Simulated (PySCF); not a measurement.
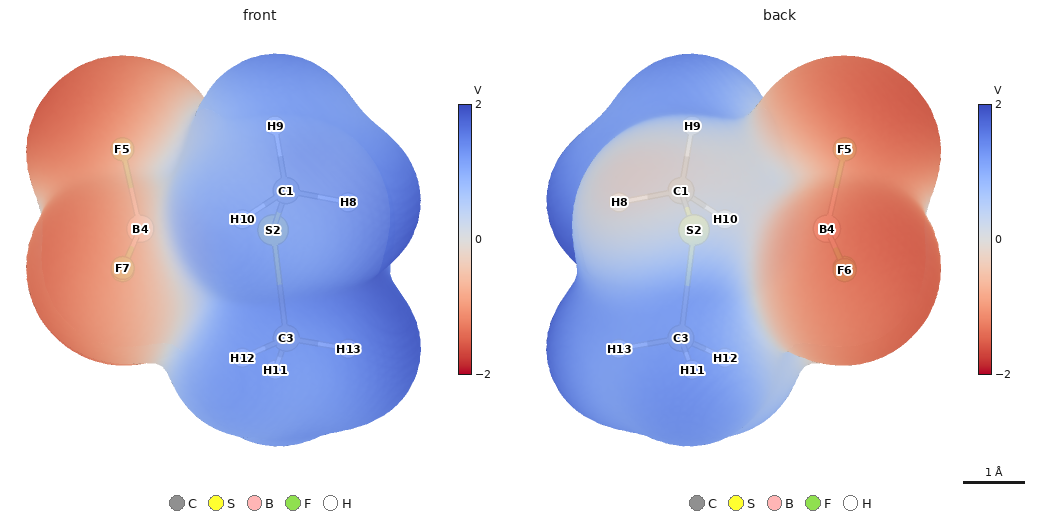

The picture shows: C2H6BF3S. The electrostatic potential painted on the density surface at 0.002 e/bohr³, seen at a tilt and from behind; the colour scale runs from red (negative) to blue (positive).

Geometry: GFN2-xTB.

Computed with PySCF 2.14.0, CAM-B3LYP/def2-SVPD, SCF density, in a chloroform solvent model.

Input file:

```
{"job": {"xc": "CAM-B3LYP", "basis": "def2-SVPD", "nstates": 6, "ntriplets": 0, "solvent": "chloroform", "kind": "uv"}, "charge": 0, "multiplicity": 1}
C     -0.118353     1.634197     0.119858
S      0.084143     0.191430    -0.967765
C      1.526516    -0.581686    -0.175774
B     -1.448837    -1.066784    -0.062188
F     -2.585806    -0.442935    -0.386116
F     -1.239561    -2.258887    -0.629545
F     -1.113679    -0.992519     1.239470
H      0.748455     2.278466     0.014288
H     -1.014133     2.151496    -0.208183
H     -0.237502     1.301314     1.146242
H      1.708459    -1.515448    -0.697875
H      1.305482    -0.778106     0.868757
H      2.380428     0.079948    -0.278897
```

Run with:

```sh
OMP_NUM_THREADS=1 python ens_run.py task.json out
```

Which sites attract a positive test charge, and which a negative one?

A positive charge is drawn to the negative regions and a negative charge to the positive ones. The most negative region (about −1.5 V) lies over F5 and F6, the most positive (about +1.8 V) over S2, H8 and H13.

Run time: the TDDFT CAM-B3LYP/def2-SVPD run behind this (13 atoms in its input) took 36 s of wall time on one thread of Arm Neoverse V2, with a peak memory of 0.97 GiB. The host was shared, so the time is rough.
